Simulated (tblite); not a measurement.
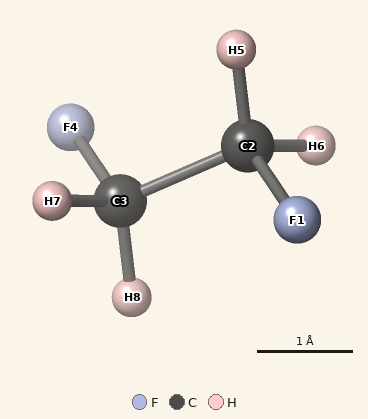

Figure 1. The structure (ball-and-stick view, seen at a tilt; atoms are numbered from 1 in the order of the input). Bond lengths as drawn: C–C 1.53 Å, C–F 1.37 Å and C–H 1.09 Å.

# C2H4F2: frequency calculation

C2H4F2 (1,2-difluoroethane), computed with GFN2-xTB harmonic vibrations, gas phase (tblite 0.8.0).

## Input
```
{"job": {"kind": "ir", "xc": "GFN2-xTB", "basis": "xTB"}, "charge": 0, "multiplicity": 1}
F     -1.466313     0.924664    -0.365759
C     -0.735351    -0.188261    -0.049590
C      0.739925     0.192249     0.037651
F      1.473394    -0.920273     0.348973
H     -1.102397    -0.563369     0.911232
H     -0.905620    -0.929992    -0.836614
H      0.908716     0.932082     0.826716
H      1.105761     0.571725    -0.921739
```

The first line tells a small driver script what to run in tblite; the rest is the geometry in Å.

Run on 1 CPU thread, shared host.

Command:
```bash
OMP_NUM_THREADS=1 python <driver script> task.json out
```

## What the program printed
```
mode    cm-1     km/mol
  1      82.6     18.89
  2     277.3     25.83
  3     446.3      0.00
  4     803.5      0.90
  5    1042.1      0.00
  6    1063.4    165.54
  7    1075.1      0.08
  8    1099.1      0.00
  9    1177.8     17.31
 10    1232.5      0.00
 11    1273.9      7.82
 12    1340.9      0.00
 13    1442.6      3.18
 14    1447.9      0.00
 15    2948.0      0.03
 16    2953.1      0.09
 17    2965.0     33.74
 18    2967.3     41.33
ZPE 153.352  H(298)-E 167.842  G(298)-E 83.625 kJ/mol  S 282.47 J/(mol K)
```

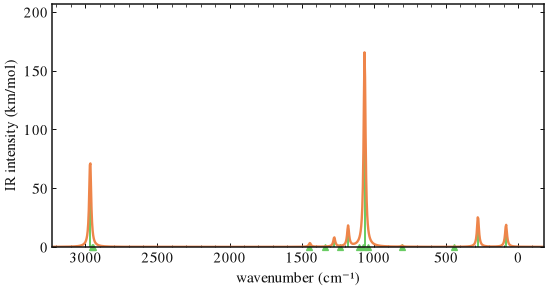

Figure 2. Harmonic infrared spectrum, unscaled: sticks (degenerate modes added up, dark ones marked on the axis) with a Lorentzian envelope of 16 cm⁻¹ full width, scaled to the tallest stick. 18 modes from 83 to 2967 cm⁻¹, none imaginary. The strongest line is at 1063 cm⁻¹ (166 km/mol).

## Results in brief

```tsv
quantity	value
outcome	converged
total energy	−429.3707 eV
zero-point energy	36.6520 kcal/mol
peak memory	0.19 GiB
```

Time and hardware: the GFN2-xTB harmonic vibrations run behind this (8 atoms in its input) took 0.3 s (wall time) on one thread of Intel Xeon Platinum 8175M. The machine was shared with other jobs, which can slow a run.
